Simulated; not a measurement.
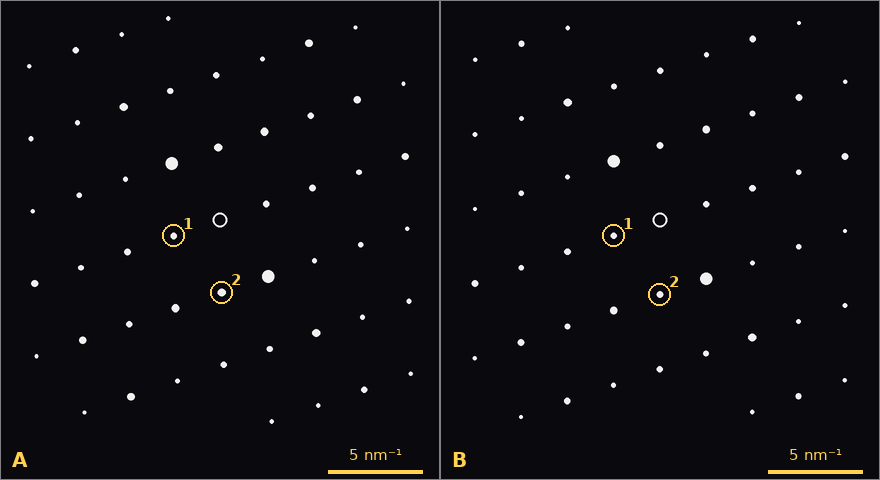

Kinematic electron diffraction patterns (300 kV, B = 0.5 Å², same scale) along [011] of the run's own cell, for the start and the end of one relaxation of SrAg2B2 with DFT, PAW plane waves, r2scan. k mesh 7×7×7. The start is a generated model structure, and the relaxation ends in the nearest stationary point of its symmetry, not necessarily the ground state. Spot 1 is -1 0 0 and spot 2 is 0 -1 1 in both.

Start structure:

```yaml
crystal:
  lattice:
    - [0.00000, 4.11801, 0.00000]
    - [4.11801, 0.00000, 0.00000]
    - [2.05900, 2.05900, -4.92657]
  atoms:
    - { symbol: B, position: [0.38900, 0.38900, 0.22200] }
    - { symbol: B, position: [0.61100, 0.61100, 0.77800] }
    - { symbol: Ag, position: [0.75000, 0.25000, 0.50000] }
    - { symbol: Ag, position: [0.25000, 0.75000, 0.50000] }
    - { symbol: Sr, position: [0.00000, 0.00000, 0.00000] }
```

> Which pattern belongs to the start structure, and which to the relaxed one?

A is the start: its cell gives d(1) = 3.800 Å, d(2) = 2.568 Å and an angle of 72.5°. B is the relaxed structure, with d(1) = 3.804 Å (+0.1 %), d(2) = 2.493 Å (-2.9 %) and 70.9°.

> Name reflections whose intensity changes strongly on relaxation.

0 1 -1 goes from 16 to 8.4 % of the strongest spot.

> What did the relaxation do to the structure and the energy?

The volume changed by -3.1 % to 16.20 Å³ an atom; with the mean shift removed, the atoms moved by up to 0.25 Å relative to the cell; the space group stayed I4/mmm (No. 139); the free energy fell by 210 meV an atom. Relaxed cell: a = 4.166 Å, b = 4.166 Å, c = 5.519 Å, α = 67.83°, β = 67.83°, γ = 90.00°.

The run behind this (5 atoms in its input) took 54 s on 2 threads (processor not recorded). Command: `dft run input.yaml --threads 2 --pin off --max-ram 2560MiB --backend cpu --events-out ev --progress --plain --runs-dir out`. The program was a development build.
